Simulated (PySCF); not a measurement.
## Frequency calculation of C$_{2}$H$_{5}$Ga

System: C$_{2}$H$_{5}$Ga, SMILES [GaH3].C#C.
Method: PBE0-D3(BJ)/def2-SVPD harmonic vibrations by differences of gradients, gas phase (PySCF 2.14.0).

The geometry comes from this level: PBE0-D3(BJ)/def2-TZVPD.

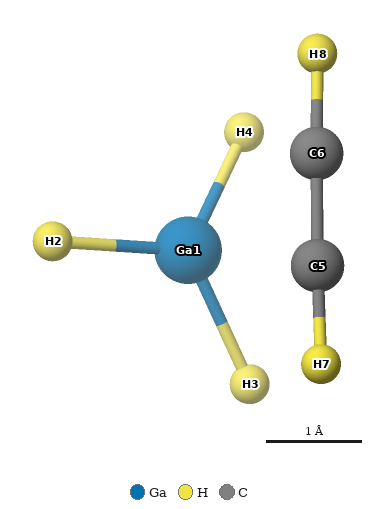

The input geometry (ball-and-stick view, seen at a tilt; atoms are numbered from 1 in the order of the input). Sticks mark near contacts.

### Input file
```
{"job": {"kind": "irdft", "xc": "PBE0", "basis": "def2-SVPD", "disp": "d3bj", "grid": 2}, "charge": 0, "multiplicity": 1, "parts": [{"atoms": "0-3", "charge": 0, "multiplicity": 1}, {"atoms": "4-7", "charge": 0, "multiplicity": 1}]}
Ga     0.184955    -0.097630    -0.003569
H     -0.140794    -0.753323     1.385737
H     -0.266875    -0.813819    -1.329932
H      0.562586     1.428885    -0.073998
C      2.391490    -1.374478    -0.467878
C      2.763793    -0.367053     0.074405
H      2.106643    -2.278769    -0.955768
H      3.125438     0.513395     0.554804
```

The first line tells a small driver script what to run in PySCF; the rest is the geometry in Å.

Command:
```bash
OMP_NUM_THREADS=1 python <driver script> task.json out
```

### The program's output
```
coarse grid: 30136 points
cycle   1  E = -2003.2704332969  dE = -4.745e-01  |g| = 4.735e-01  |ddm| = 6.160e+00
cycle   2  E = -2003.2694232600  dE =  1.010e-03  |g| = 5.336e-01  |ddm| = 1.207e+00
cycle   3  E = -2003.3018741688  dE = -3.245e-02  |g| = 3.808e-02  |ddm| = 4.667e-01
cycle   4  E = -2003.3021074387  dE = -2.333e-04  |g| = 8.272e-03  |ddm| = 4.767e-02
cycle   5  E = -2003.3021239912  dE = -1.655e-05  |g| = 2.547e-03  |ddm| = 1.876e-02
cycle   6  E = -2003.3021261925  dE = -2.201e-06  |g| = 4.099e-04  |ddm| = 6.364e-03
final grid: 62568 points
cycle   7  E = -2003.3021546563  dE =  1.046e-07  |g| = 8.174e-04  |ddm| = 5.738e-03
cycle   8  E = -2003.3021540239  dE =  6.324e-07  |g| = 1.761e-03  |ddm| = 2.447e-03
cycle   9  E = -2003.3021548311  dE = -8.072e-07  |g| = 4.183e-05  |ddm| = 1.656e-03
cycle  10  E = -2003.3021548316  dE = -5.043e-10  |g| = 9.614e-06  |ddm| = 6.493e-05
```

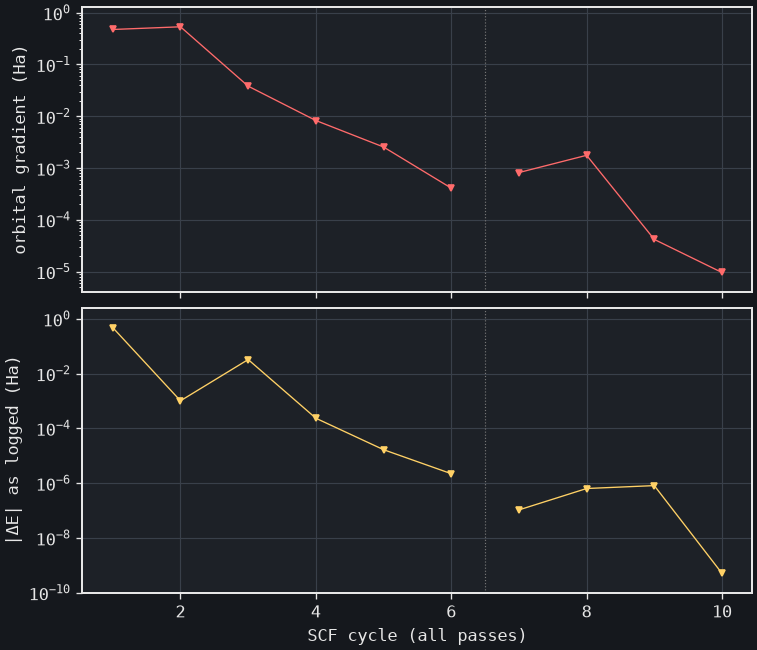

Convergence of the self-consistent field: orbital gradient and size of the energy change against the SCF cycle. The dotted line marks the change from a coarse to the final integration grid. The first 6 cycles use a coarse grid, the final grid takes over at cycle 7, and the field converges after 10 cycles in all.

```
converged SCF energy = -2003.3021548316

mode    cm-1     km/mol
  1    -128.2      0.15
  2     150.3      1.13
  3     161.1     13.61
  4     420.6      1.48
  5     451.5      2.73
  6     615.9      0.00
  7     632.4      0.09
  8     704.9     64.41
  9     723.3    294.89
 10     730.1     83.75
 11     745.0    121.85
 12     752.5    133.90
 13    1945.7    230.55
 14    1954.2    178.19
 15    1970.0     97.02
 16    2111.4      2.21
 17    3490.2    146.05
 18    3597.5      3.51
```

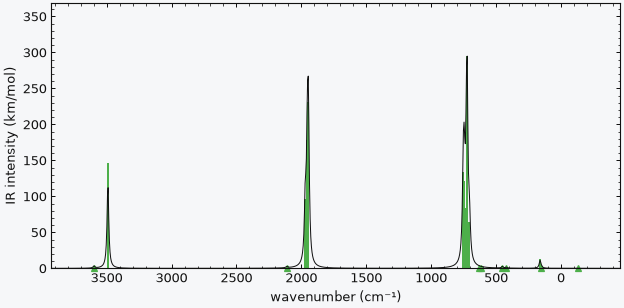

Harmonic infrared spectrum, unscaled: sticks (degenerate modes added up, dark ones marked on the axis) with a Lorentzian envelope of 16 cm⁻¹ full width, scaled to the tallest stick; imaginary modes are drawn at negative wavenumbers. 18 modes from 128i to 3598 cm⁻¹, 1 imaginary beyond 8i (128i cm⁻¹): a first-order saddle point, if the geometry is stationary. The strongest line is at 723 cm⁻¹ (295 km/mol).

### Summary

```json
{"quantity": "outcome", "value": "converged"}
{"quantity": "total energy", "value": "−2003.302155 hartree"}
{"quantity": "hardware", "value": "1 CPU thread, shared host"}
{"quantity": "wall time", "value": "7.5 min"}
{"quantity": "peak memory", "value": "0.68 GiB"}
```

Hardware used: one thread of Arm Neoverse N1. The machine was shared with other jobs.
